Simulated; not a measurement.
# Barriers and T(E) in Si/CaF2/CoSi2, part 5 of 6

Aim: where the metal's Fermi level sits in the semiconductor's gap in Si/CaF2/CoSi2, and what the stack passes. The semiconductor is Si diamond(111), undoped, with its far face capped by hydrogen, and the metal is CoSi2 fluorite(111), with CaF2 fluorite(111) between them (whole trilayers). After relaxation the nearest pair at the metal is Si–F at 3.82 Å, at a slant, too long for a bond. The common net has a side of 3.882 Å, which strains the semiconductor by +0.4 %, the layer between by -0.4 % and the metal by +2.4 %, against typed lattice constants near PBE's. The first steps treat the bulk crystals alone.

PBE DFT, plane waves, PAW files (the session's first sound run).

So far. Step 4 (Relaxing the interfaces): The largest force component on a free atom ends at 0.012 eV/Å. At one or more of this run's solves the program warned of density in the dipole ramp over its bound, where dipole, forces and levels can be off. Step 5 (The contact's transmission, atomic planes in the …): The semiconductor's channels close between -0.30 and +0.35 eV. In the worse lead the potential repeats within 11 meV, which the program lets pass.

## 6. T(E) from the semiconductor into the metal, atomic planes in the barrier 9, gap between the electrodes 14.05 Å

Level of this step: PBE DFT, plane waves, PAW files; ballistic transmission by layer matching between semi-infinite leads.

System of this step: Si/CaF2/CoSi2. The cell holds 57 atoms: 38 Si, 6 F, 3 Ca, 9 Co and 1 H. Its edges and angles: a = 3.882 Å, b = 3.882 Å, c = 98.286 Å, α = 90.0°, β = 90.0°, γ = 120.0°. Regions: left electrode, 20 atoms (20 Si); barrier, 9 atoms (6 F and 3 Ca); right electrode, 27 atoms (18 Si and 9 Co). Vacuum lies along c.

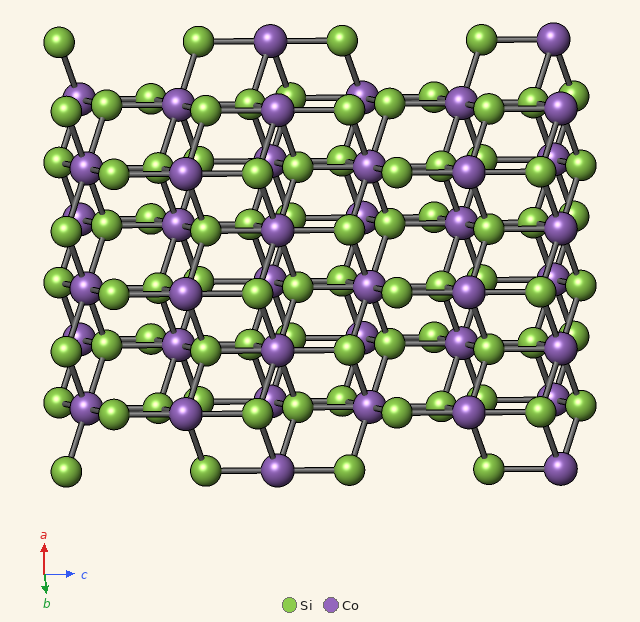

The cell of this step (silicon green, fluorine blue, calcium red, cobalt purple, hydrogen orange). Drawn is a stretch of 17 Å of the 70 Å that the atoms span along c, seen along the normal of the ac plane, with neighbouring cells across it.

A thicker layer between them.

The input, input.yaml:

```yaml
crystal:
  lattice:
    - [3.882, 0.0, 0.0]
    - [-1.941, 3.3619106175, 0.0]
    - [0.0, 0.0, 98.2856171841]
  atoms:
    - { symbol: Si, position: [0.66666667, 0.33333333, 0.1577036442] }
    - { symbol: Si, position: [0.0, 0.0, 0.1656836501] }
    - { symbol: Si, position: [0.0, 0.0, 0.1897887063] }
    - { symbol: Si, position: [0.33333333, 0.66666667, 0.1977687122] }
    - { symbol: Si, position: [0.33333333, 0.66666667, 0.2218737684] }
    - { symbol: Si, position: [0.66666667, 0.33333333, 0.2298537743] }
    - { symbol: Si, position: [0.66666667, 0.33333333, 0.2539588305] }
    - { symbol: Si, position: [0.0, 0.0, 0.2619388364] }
    - { symbol: Si, position: [0.0, 0.0, 0.2860438927] }
    - { symbol: Si, position: [0.33333333, 0.66666667, 0.2940238986] }
    - { symbol: Si, position: [0.33333333, 0.66666667, 0.3181289548] }
    - { symbol: Si, position: [0.66666667, 0.33333333, 0.3261089607] }
    - { symbol: Si, position: [0.66666667, 0.33333333, 0.3502140169] }
    - { symbol: Si, position: [0.0, 0.0, 0.3581940228] }
    - { symbol: Si, position: [0.0, 0.0, 0.382299079] }
    - { symbol: Si, position: [0.33333333, 0.66666667, 0.3902790849] }
    - { symbol: Si, position: [0.33333333, 0.66666667, 0.4143841412] }
    - { symbol: Si, position: [0.66666667, 0.33333333, 0.4223641471] }
    - { symbol: Si, position: [0.66666667, 0.33333333, 0.446643672] }
    - { symbol: Si, position: [0.0, 0.0, 0.4531621561] }
    - { symbol: F, position: [0.33333333, 0.66666667, 0.4833137929] }
    - { symbol: Ca, position: [0.66666667, 0.33333333, 0.4918358623] }
    - { symbol: F, position: [0.0, 0.0, 0.4998790296] }
    - { symbol: F, position: [0.66666667, 0.33333333, 0.5158625816] }
    - { symbol: Ca, position: [0.0, 0.0, 0.5242066954] }
    - { symbol: F, position: [0.33333333, 0.66666667, 0.5322622214] }
    - { symbol: F, position: [0.0, 0.0, 0.548246073] }
    - { symbol: Ca, position: [0.33333333, 0.66666667, 0.5565590775] }
    - { symbol: F, position: [0.66666667, 0.33333333, 0.5645935565] }
    - { symbol: Si, position: [0.0, 0.0, 0.596109545] }
    - { symbol: Co, position: [0.33333333, 0.66666667, 0.6021739519] }
    - { symbol: Si, position: [0.66666667, 0.33333333, 0.6096122738] }
    - { symbol: Si, position: [0.33333333, 0.66666667, 0.6257987544] }
    - { symbol: Co, position: [0.66666667, 0.33333333, 0.6332021219] }
    - { symbol: Si, position: [0.0, 0.0, 0.6406054895] }
    - { symbol: Si, position: [0.66666667, 0.33333333, 0.65679197] }
    - { symbol: Co, position: [0.0, 0.0, 0.6641953376] }
    - { symbol: Si, position: [0.33333333, 0.66666667, 0.6715987051] }
    - { symbol: Si, position: [0.0, 0.0, 0.6877851857] }
    - { symbol: Co, position: [0.33333333, 0.66666667, 0.6951885532] }
    - { symbol: Si, position: [0.66666667, 0.33333333, 0.7025919207] }
    - { symbol: Si, position: [0.33333333, 0.66666667, 0.7187784013] }
    - { symbol: Co, position: [0.66666667, 0.33333333, 0.7261817688] }
    - { symbol: Si, position: [0.0, 0.0, 0.7335851363] }
    - { symbol: Si, position: [0.66666667, 0.33333333, 0.7497716169] }
    - { symbol: Co, position: [0.0, 0.0, 0.7571749844] }
    - { symbol: Si, position: [0.33333333, 0.66666667, 0.7645783519] }
    - { symbol: Si, position: [0.0, 0.0, 0.7807648325] }
    - { symbol: Co, position: [0.33333333, 0.66666667, 0.7881682] }
    - { symbol: Si, position: [0.66666667, 0.33333333, 0.7955715676] }
    - { symbol: Si, position: [0.33333333, 0.66666667, 0.8117580481] }
    - { symbol: Co, position: [0.66666667, 0.33333333, 0.8191614157] }
    - { symbol: Si, position: [0.0, 0.0, 0.8265647832] }
    - { symbol: Si, position: [0.66666667, 0.33333333, 0.8427512638] }
    - { symbol: Co, position: [0.0, 0.0, 0.8501546313] }
    - { symbol: Si, position: [0.33333333, 0.66666667, 0.8575579988] }
    - { symbol: H, position: [0.66666667, 0.33333333, 0.1424420012] }
kpoints:
  mp_grid: { grid: [8, 8, 1] }
scf:
  occupations: { method: fermi_dirac, width: 0.1 }
  max_iter: 150
hamiltonian:
  xc: pbe
efield:
  axis: 3
  dipole_correction: true
output:
  transmission:
    kmesh: [12, 12]
    e_range: [-2.5, 2.5]
    de: 0.05
    leads: [[8, 10], [42, 45]]
  dos: { projected: true, e_range: [-6, 5], de: 0.05 }
  write_potential: true
  write_density: true
  volumetric_format: npy
```

Command:

```sh
> dft run input.yaml --threads 8 --pin off --max-ram 24576MiB --backend cpu --events-out ev --progress --plain --runs-dir out
```

Numbers of over 12 decimals in the logs are rounded to 6 here.

The log of the run:

```text
[...]
Crystal: 57 atoms, lattice volume = 1282.719 Å³
Basis set: ecut = 420 eV, 25337 PW (Γ)
Bands: 246, of which v1, the nominal top of the filled ones, is band 189 counted from 1 (188 counted from 0)
Symmetry: 6 space group operations
[...]
k-points: 10 of 64 (time reversal used)
[...]
SCF iter   1: F=—  HF=-80639.836535 eV  |F-HF|=—  |Δ(HF+E_count)|=         —  Δρ=7.02e-3  dr2=1.20e1  ethr=1.77e-3  p=-0.065 e·Å  D=-9.10e-3 V/Å  ΔV_dip=0.89 eV  dr2_dipole=1.71e-4  V_vac-E_F(+/−)=4.65/3.76 eV  ⟨swp⟩=7.8  Hψ=12411  notcnv=0  defer=149
[...]
SCF iter  22: F=-80639.706998 eV  HF=-80639.706998 eV  |F-HF|=1.79e-8  |Δ(HF+E_count)|=   2.97e-8  Δρ=6.85e-7  dr2=2.42e-8  ethr=2.65e-11  p=-0.044 e·Å  D=-6.17e-3 V/Å  ΔV_dip=0.61 eV  dr2_dipole=1.59e-8  V_vac-E_F(+/−)=4.95/4.35 eV  ⟨swp⟩=1.3  Hψ=5414  notcnv=0
SCF 1 converged in 22 iterations: F = -80639.706998 eV  dr2 = 2.42e-8
[...]
transmission: 150 of 1463 steps passed
transmission: 304 of 1463 steps passed
[...]
transmission: 1463 of 1463 steps passed
[...]
SCF converged after 22 iterations
Free energy (F): -80639.706998 eV
[...]
Internal energy: -80639.227777 eV  (E = F + TS)
E sigma→0 (E₀):  -80639.467388 eV
Entropy (-TS):   -0.479221 eV (-8.407 meV/atom)
Fermi energy:    4.673658 eV
Dipole field:    D = -0.006105 V/Å  (p = -0.043275 e·Å, saw-weighted, corrected)
Work function:   Φ+ = 4.9499 eV   Φ− = 4.3499 eV
[...]
--- Band table (eV; the first three rows and the last of 10) ---
  k-point 0: bands = [... 185 lower, 5.8384, 5.9004, 5.9004, 5.9422, 5.9718, 6.0752, 6.1642, 6.2293, ... 53 higher]
  k-point 1: bands = [... 185 lower, 5.4016, 5.4995, 5.8105, 5.8303, 6.0195, 6.0994, 6.1524, 6.2320, ... 53 higher]
  k-point 2: bands = [... 185 lower, 4.6071, 4.7875, 4.7877, 4.9044, 5.2052, 5.3742, 5.4785, 5.5758, ... 53 higher]
  k-point 9: bands = [... 185 lower, 3.9752, 4.0994, 4.1935, 4.2264, 4.2436, 4.2611, 4.4651, 4.7562, ... 53 higher]
--- Transmission ---
  basis      : 121 plane waves across, 77 finite elements along
  points     : 19, standing for a mesh of 12 x 12
[...]
channels       : 0.000000e0 a spin
[...]
slowest decay  : 0.0800 /Å at (0.0000, 0.0000)
[...]
channels       : 1.270833e0 a spin
[...]
slowest decay  : 0.0353 /Å at (0.4167, 0.0833)
  junction   : crystal 0 to crystal 1, 29.69 to 69.85 Å
    transmission   : 0.000000e0 a spin
[...]
```

It took 5.3 min on 8 threads of Arm Neoverse V2, shared host; peak memory 11 GiB.

Numbers from this step:

* free energy: -80639.7070 eV
* Fermi energy: 4.674 eV
* potential step in the lower lead: 0.8 meV
* work function, upper face: 4.950 eV
* work function, lower face: 4.350 eV
* dipole along the normal: -0.04327 e·Å
* dipole field: -0.006105 V/Å

One spin. Table of transmission, zone mean by energy, zero at the Fermi level:

| energy (eV) | transmission, zone mean |
| --- | --- |
| -2.5000 | 4.1e-7 |
| -2.3000 | 1.7e-6 |
| -2.2500 | 8.0e-7 |
| -2.0000 | 1.3e-7 |
| -1.7500 | 8.9e-8 |
| -1.5000 | 7.1e-8 |
| -1.4500 | 1.3e-6 |
| -1.2500 | 4.4e-8 |
| -1.0000 | 4.3e-8 |
| -0.7500 | 4.4e-8 |
| -0.5000 | 3.1e-8 |
| -0.2500 | 0 |
| 0.0000 | 0 |
| 0.2500 | 0 |
| 0.5000 | 1.3e-10 |
| 0.7500 | 9.9e-11 |
| 1.0000 | 1.5e-9 |
| 1.2500 | 3.3e-9 |
| 1.5000 | 1.9e-7 |
| 1.7500 | 3.6e-7 |
| 2.0000 | 6.0e-7 |
| 2.2500 | 7.3e-6 |
| 2.5000 | 2.7e-6 |

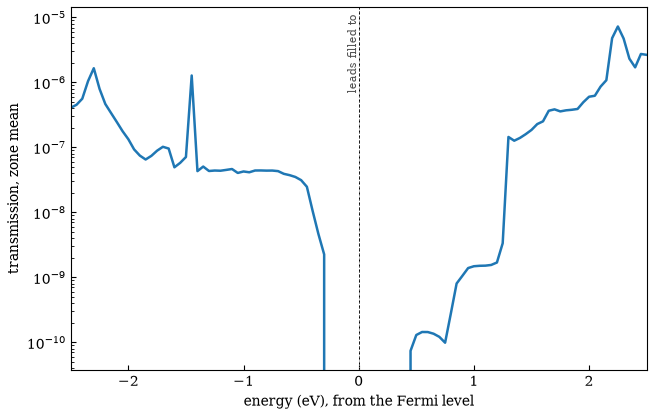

Transmission, zone mean, plotted against energy.

One spin. Open channels, zone mean against energy, zero at the Fermi level:

| energy (eV) | lower lead | upper lead |
| --- | --- | --- |
| -2.5000 | 1.59 | 1.27 |
| -2.2500 | 1.63 | 1.23 |
| -2.0000 | 1.59 | 1.55 |
| -1.7500 | 1.30 | 1.88 |
| -1.5000 | 1.06 | 1.98 |
| -1.2500 | 0.854 | 1.40 |
| -1.0000 | 0.562 | 1.63 |
| -0.7500 | 0.312 | 1.88 |
| -0.5000 | 0.146 | 1.79 |
| -0.2500 | 0 | 1.62 |
| 0.0000 | 0 | 1.27 |
| 0.2500 | 0 | 1.15 |
| 0.5000 | 0.125 | 0.986 |
| 0.7500 | 0.333 | 0.736 |
| 1.0000 | 0.75 | 0.597 |
| 1.2500 | 0.986 | 0.556 |
| 1.5000 | 1.36 | 0.799 |
| 1.7500 | 1.99 | 0.965 |
| 2.0000 | 2.15 | 1.17 |
| 2.2500 | 2.25 | 1.58 |
| 2.5000 | 1.74 | 1.83 |

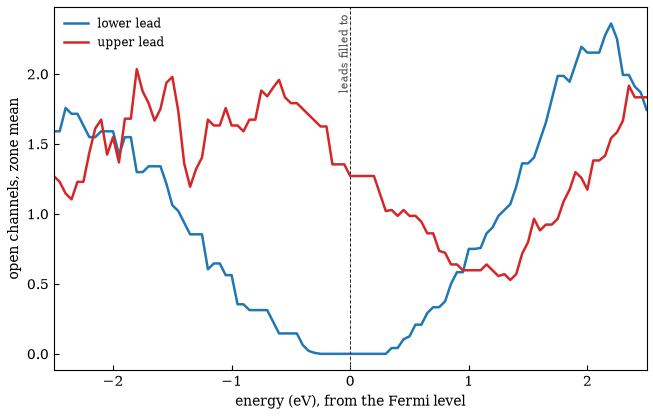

Open channels, zone mean against energy.

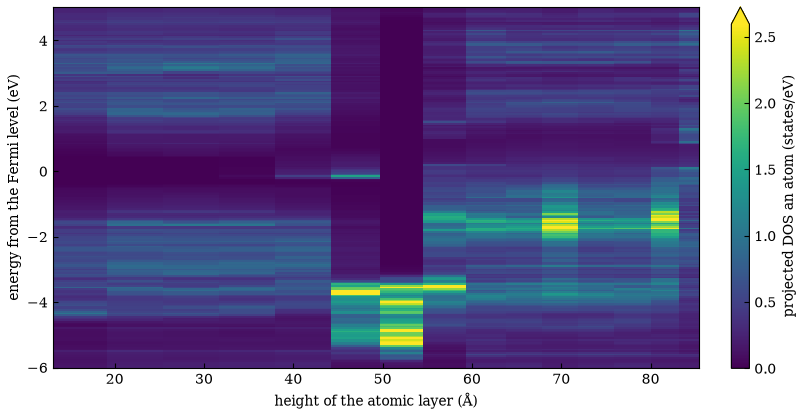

Projected DOS an atom over height of the atomic layer and energy from the Fermi level. Layers: H Si Si Si Si Si Si Si Si Si Si Si Si Si Si Si Si Si Si Si Si F Ca F F Ca F F Ca F Si Co Si Si Co Si Si Co Si Si Co Si Si Co Si Si Co Si Si Co Si Si Co Si Si Co Si; projections on atoms miss part of the total, and the computed bands can run out at the top of the range; a column is the mean of 4 neighbouring layers, the last of those left over.

The semiconductor's channels close between -0.30 and +0.35 eV. In the worse lead the potential repeats within 11 meV, which the program lets pass.

## 7. The contact's transmission, atomic planes in the barrier 12, gap between the electrodes 17.23 Å

System of this step: Si/CaF2/CoSi2. The cell holds 60 atoms: 38 Si, 8 F, 4 Ca, 9 Co and 1 H. Cell: a = 3.882 Å, b = 3.882 Å, c = 101.468 Å, α = 90.0°, β = 90.0°, γ = 120.0°. Regions: left electrode, 20 atoms (20 Si); barrier, 12 atoms (8 F and 4 Ca); right electrode, 27 atoms (18 Si and 9 Co). Vacuum lies along c.

A thicker layer between them.

The input, input.yaml:

```yaml
crystal:
  lattice:
    - [3.882, 0.0, 0.0]
    - [-1.941, 3.3619106175, 0.0]
    - [0.0, 0.0, 101.4684486223]
  atoms:
    - { symbol: Si, position: [0.66666667, 0.33333333, 0.1527568442] }
    - { symbol: Si, position: [0.0, 0.0, 0.1604865357] }
    - { symbol: Si, position: [0.0, 0.0, 0.1838354719] }
    - { symbol: Si, position: [0.33333333, 0.66666667, 0.1915651634] }
    - { symbol: Si, position: [0.33333333, 0.66666667, 0.2149140995] }
    - { symbol: Si, position: [0.66666667, 0.33333333, 0.222643791] }
    - { symbol: Si, position: [0.66666667, 0.33333333, 0.2459927272] }
    - { symbol: Si, position: [0.0, 0.0, 0.2537224187] }
    - { symbol: Si, position: [0.0, 0.0, 0.2770713548] }
    - { symbol: Si, position: [0.33333333, 0.66666667, 0.2848010463] }
    - { symbol: Si, position: [0.33333333, 0.66666667, 0.3081499825] }
    - { symbol: Si, position: [0.66666667, 0.33333333, 0.315879674] }
    - { symbol: Si, position: [0.66666667, 0.33333333, 0.3392286101] }
    - { symbol: Si, position: [0.0, 0.0, 0.3469583016] }
    - { symbol: Si, position: [0.0, 0.0, 0.3703072378] }
    - { symbol: Si, position: [0.33333333, 0.66666667, 0.3780369293] }
    - { symbol: Si, position: [0.33333333, 0.66666667, 0.4013858654] }
    - { symbol: Si, position: [0.66666667, 0.33333333, 0.4091155569] }
    - { symbol: Si, position: [0.66666667, 0.33333333, 0.4326334891] }
    - { symbol: Si, position: [0.0, 0.0, 0.4389475034] }
    - { symbol: F, position: [0.33333333, 0.66666667, 0.4681533528] }
    - { symbol: Ca, position: [0.66666667, 0.33333333, 0.4764081046] }
    - { symbol: F, position: [0.0, 0.0, 0.4841989762] }
    - { symbol: F, position: [0.66666667, 0.33333333, 0.499681161] }
    - { symbol: Ca, position: [0.0, 0.0, 0.5077635392] }
    - { symbol: F, position: [0.33333333, 0.66666667, 0.5155663819] }
    - { symbol: F, position: [0.0, 0.0, 0.5310488569] }
    - { symbol: Ca, position: [0.33333333, 0.66666667, 0.5391312351] }
    - { symbol: F, position: [0.66666667, 0.33333333, 0.5469340778] }
    - { symbol: F, position: [0.33333333, 0.66666667, 0.5624165528] }
    - { symbol: Ca, position: [0.66666667, 0.33333333, 0.5704687975] }
    - { symbol: F, position: [0.0, 0.0, 0.5782512534] }
    - { symbol: Si, position: [0.33333333, 0.66666667, 0.608778658] }
    - { symbol: Co, position: [0.66666667, 0.33333333, 0.6146528384] }
    - { symbol: Si, position: [0.0, 0.0, 0.6218578373] }
    - { symbol: Si, position: [0.66666667, 0.33333333, 0.6375365853] }
    - { symbol: Co, position: [0.0, 0.0, 0.6447077262] }
    - { symbol: Si, position: [0.33333333, 0.66666667, 0.6518788672] }
    - { symbol: Si, position: [0.0, 0.0, 0.6675576152] }
    - { symbol: Co, position: [0.33333333, 0.66666667, 0.6747287561] }
    - { symbol: Si, position: [0.66666667, 0.33333333, 0.681899897] }
    - { symbol: Si, position: [0.33333333, 0.66666667, 0.697578645] }
    - { symbol: Co, position: [0.66666667, 0.33333333, 0.7047497859] }
    - { symbol: Si, position: [0.0, 0.0, 0.7119209269] }
    - { symbol: Si, position: [0.66666667, 0.33333333, 0.7275996749] }
    - { symbol: Co, position: [0.0, 0.0, 0.7347708158] }
    - { symbol: Si, position: [0.33333333, 0.66666667, 0.7419419567] }
    - { symbol: Si, position: [0.0, 0.0, 0.7576207047] }
    - { symbol: Co, position: [0.33333333, 0.66666667, 0.7647918457] }
    - { symbol: Si, position: [0.66666667, 0.33333333, 0.7719629866] }
    - { symbol: Si, position: [0.33333333, 0.66666667, 0.7876417346] }
    - { symbol: Co, position: [0.66666667, 0.33333333, 0.7948128755] }
    - { symbol: Si, position: [0.0, 0.0, 0.8019840165] }
    - { symbol: Si, position: [0.66666667, 0.33333333, 0.8176627644] }
    - { symbol: Co, position: [0.0, 0.0, 0.8248339054] }
    - { symbol: Si, position: [0.33333333, 0.66666667, 0.8320050463] }
    - { symbol: Si, position: [0.0, 0.0, 0.8476837943] }
    - { symbol: Co, position: [0.33333333, 0.66666667, 0.8548549352] }
    - { symbol: Si, position: [0.66666667, 0.33333333, 0.8620260762] }
    - { symbol: H, position: [0.66666667, 0.33333333, 0.1379739238] }
kpoints:
  mp_grid: { grid: [8, 8, 1] }
scf:
  occupations: { method: fermi_dirac, width: 0.1 }
  max_iter: 150
hamiltonian:
  xc: pbe
efield:
  axis: 3
  dipole_correction: true
output:
  transmission:
    kmesh: [12, 12]
    e_range: [-2.5, 2.5]
    de: 0.05
    leads: [[8, 10], [45, 48]]
  dos: { projected: true, e_range: [-6, 5], de: 0.05 }
  write_potential: true
  write_density: true
  volumetric_format: npy
```

The log of the run:

```text
[...]
Crystal: 60 atoms, lattice volume = 1324.258 Å³
Basis set: ecut = 420 eV, 26175 PW (Γ)
Bands: 261, of which v1, the nominal top of the filled ones, is band 201 counted from 1 (200 counted from 0)
Symmetry: 6 space group operations
[...]
k-points: 10 of 64 (time reversal used)
[...]
points     : 19, standing for a mesh of 12 x 12
[...]
channels       : 0.000000e0 a spin
[...]
slowest decay  : 0.0799 /Å at (0.0000, 0.0000)
[...]
channels       : 1.270833e0 a spin
[...]
slowest decay  : 0.0356 /Å at (0.4167, 0.0833)
  junction   : crystal 0 to crystal 1, 29.69 to 73.03 Å
    transmission   : 0.000000e0 a spin
[...]
[key lines of the parts left out:]
SCF converged after 22 iterations
Free energy (F): -84079.515684 eV
Fermi energy:    4.732062 eV
Dipole field:    D = -0.005912 V/Å  (p = -0.043265 e·Å, saw-weighted, corrected)
Work function:   Φ+ = 4.9498 eV   Φ− = 4.3500 eV
```

Elapsed: 5.8 min, on 8 threads; peak memory 12 GiB; 43 min of CPU time.

One spin. Transmission, zone mean against energy, zero at the Fermi level:

| energy (eV) | transmission, zone mean |
| --- | --- |
| -2.500 | 6.8e-9 |
| -2.000 | 3.1e-9 |
| -1.500 | 1.5e-9 |
| -1.000 | 9.3e-10 |
| -0.500 | 7.1e-10 |
| 0.000 | 0 |
| 0.500 | 1.0e-12 |
| 1.000 | 1.5e-11 |
| 1.500 | 6.3e-9 |
| 2.000 | 2.1e-8 |
| 2.250 | 3.9e-7 |
| 2.500 | 1.4e-7 |

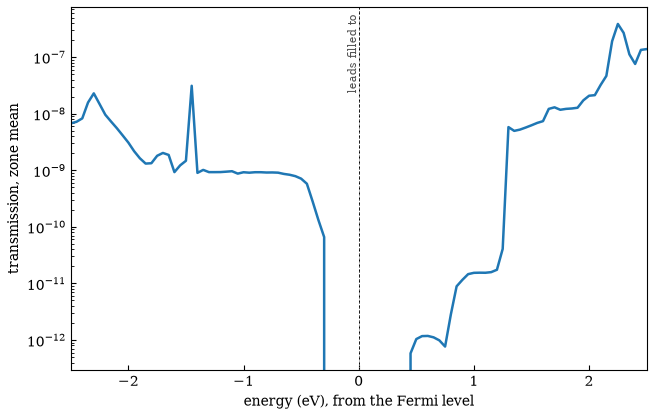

Transmission, zone mean, plotted against energy.

The semiconductor's channels close between -0.30 and +0.35 eV. In the worse lead the potential repeats within 11 meV, which the program lets pass.

(Part 5 of 6 ends here.)

[Logs are printed without paths, hosts, clocks, repeated set-up lines and the standing remarks that a program may print on its own settings, such as how far it seeks lower states.]

[Hosts, paths, dates, database ids (printed as entryN), source tags and the programs' standing remarks are cut or masked in the printed files.]
